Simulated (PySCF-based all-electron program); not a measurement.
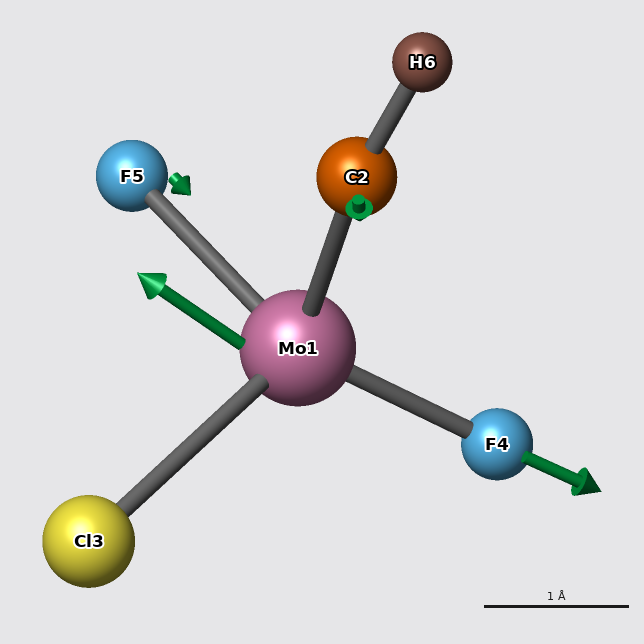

Arrows show the forces on the atoms, 0.08 Å of arrow for 1 eV/Å; forces under a tenth of the largest aren't drawn. Charge 0, singlet. Level of theory: PBE, all-electron, scalar-relativistic (Koelling-Harmon), large uncontracted Gaussian sets (PySCF-based all-electron program).

Q: On which atom is the force largest, and how large is it?

A: On Mo1: 11.93 eV/Å.

Q: Along which bond is the force strongest?

A: Mo1–F4, now 1.671 Å: the forces push its atoms apart, so a first step downhill lengthens it.

List the force components in the frame of the picture (x right, y up, z towards the viewer), in eV/Å.

| atom | Fx | Fy | Fz |
| --- | --- | --- | --- |
| Mo1 | −9.12 | 6.24 | 4.51 |
| C2 | 0.14 | −1.92 | −2.45 |
| Cl3 | 0.69 | 0.20 | −0.55 |
| F4 | 6.71 | −3.05 | −2.91 |
| F5 | 1.55 | −1.61 | 0.96 |
| H6 | 0.03 | 0.14 | 0.44 |
